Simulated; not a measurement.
**CH3Cl3SeZr: density, localisation and related maps**

The calculation's input:

```
crystal:
  periodic: [false, false, false]
  atoms:
    - {symbol: C, position_ang: [-0.445558, -2.798342, 0.868575]}
    - {symbol: Cl, position_ang: [0.401516, 1.472456, -1.863878]}
    - {symbol: Cl, position_ang: [2.596548, -0.663273, 0.484164]}
    - {symbol: Cl, position_ang: [-0.690931, 0.817043, 1.777956]}
    - {symbol: Se, position_ang: [-0.817457, -2.061775, -0.923248]}
    - {symbol: Zr, position_ang: [0.418519, -0.035772, -0.097362]}
    - {symbol: H, position_ang: [-1.403568, -3.011559, 1.357878]}
    - {symbol: H, position_ang: [0.121489, -2.111339, 1.522199]}
    - {symbol: H, position_ang: [0.149345, -3.711764, 0.748187]}
basis:
  gaussian: {orbitals: def2-SVPD}
hamiltonian: {xc: {name: PBE0}}
output: {forces: true, orbitals: {seedname: orbitals}}
```

Run with:

```sh
dft run input.yaml --threads 2 --pin off --max-ram 6090MiB --events-out events.jsonl --progress --plain --runs-dir runs
```

Geometry: PBE0-D4/def2-SVP; core potentials replace the inner electrons of Zr.

Computed with isolated molecule in a Gaussian basis; Kohn-Sham density functional theory, functional PBE0.

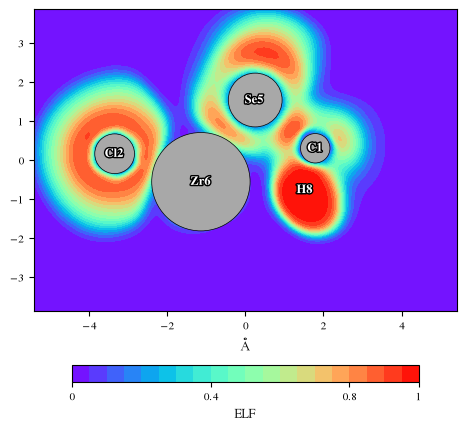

Figure 1. ELF on the plane of atoms Se5, C1 and H8. Grey discs cover the atomic cores.

Q: Read the bonding off the picture.

A:
- Atoms in the plane: C, Cl, Se, Zr and H.
- C–Se (1.97 Å): the ELF peaks at about 0.90 between the atoms (localised, covalent bonding).
- Zr–Cl (2.32 Å): the ELF peaks at about 0.85 in the valence shell of Cl, 0.8 Å from its nucleus, and is about 0.35 at the midpoint.
- Zr–Se (2.51 Å): the ELF peaks at about 0.75 in the valence shell of Se, 1.0 Å from its nucleus, and is about 0.55 at the midpoint.
- C–Zr (3.05 Å): the ELF is about 0.10 at the midpoint.
- C–H (1.10 Å): the ELF climbs to about 1 towards the hydrogen, as it does in any bond to H; an ordinary covalent bond to hydrogen.

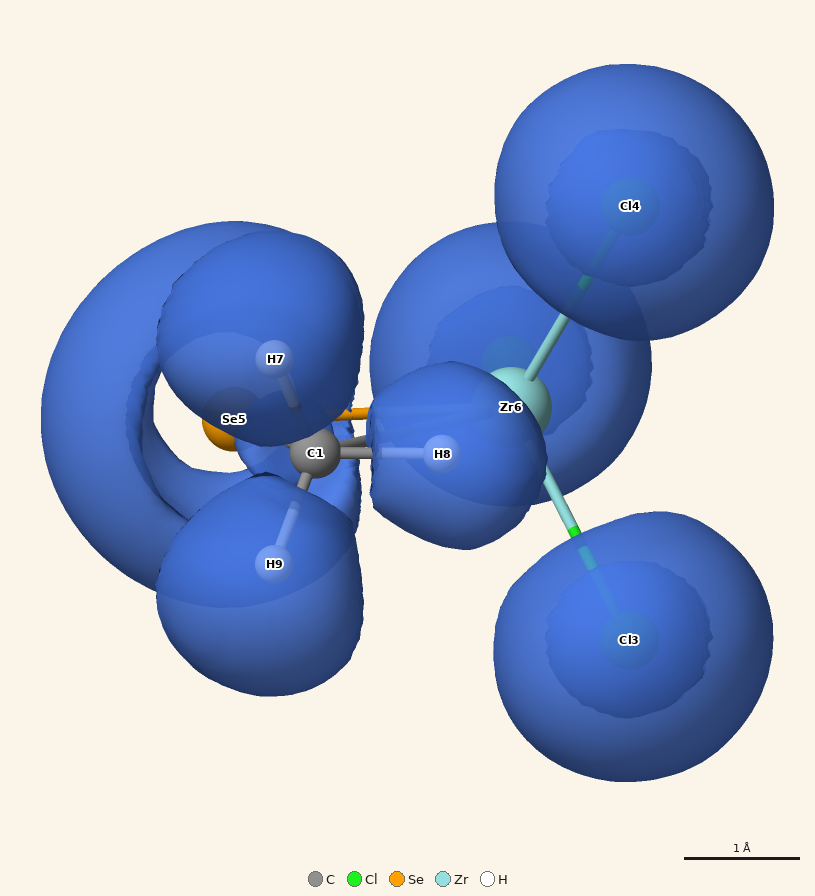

Figure 2. Isosurface of the ELF at 0.75 (blue), seen at an oblique angle. Only the valence region is drawn (cores and ρ < 0.01 e/Å³ removed).

Q: Identify the bonds, lone pairs and shells in this picture.

A: The ELF exceeds this value in one region between bonded C–Se atoms (shared pairs), three regions around hydrogen nuclei, three regions wrapped around Cl (the valence shell of each) and one region wrapped around Se (its valence shell).

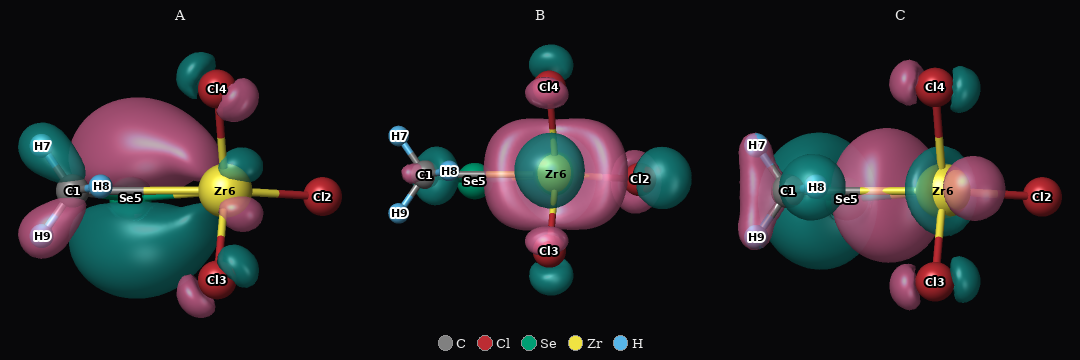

Figure 3. Three frontier orbitals at ±0.1 Å⁻³ᐟ² (teal and pink are the two phases), in no order.

Q: Order the three orbitals by energy and name them.

A: C is the HOMO−1 (−8.56 eV). By Hirshfeld shares it lies mainly on Se5 (about 65 %) and Zr6 (about 20 %). A is the HOMO (−7.50 eV). It lies mainly on Se5 (about 70 %) and Zr6 (about 15 %); largely a lone pair of Se5. B is the LUMO (−2.69 eV). It lies mainly on Zr6 (about 65 %) and Cl2 (about 10 %).

Q: What is the HOMO–LUMO gap?

A: 4.81 eV between the orbital energies.

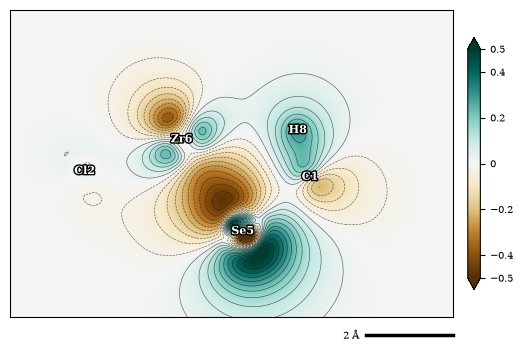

Figure 4. The HOMO−1 on the plane of atoms Cl2, Zr6 and Se5 (values in Å⁻³ᐟ²; the overall sign is arbitrary).

Q: What is the character of this orbital?

A: By Hirshfeld shares it lies mainly on Se5 (about 65 %) and Zr6 (about 20 %). Its energy is −8.56 eV.

Run time: the run behind this (9 atoms in its input) needed 16 s (wall time) on 2 threads of Arm Neoverse V1. The host was shared, so the time is rough. The program was a development build.
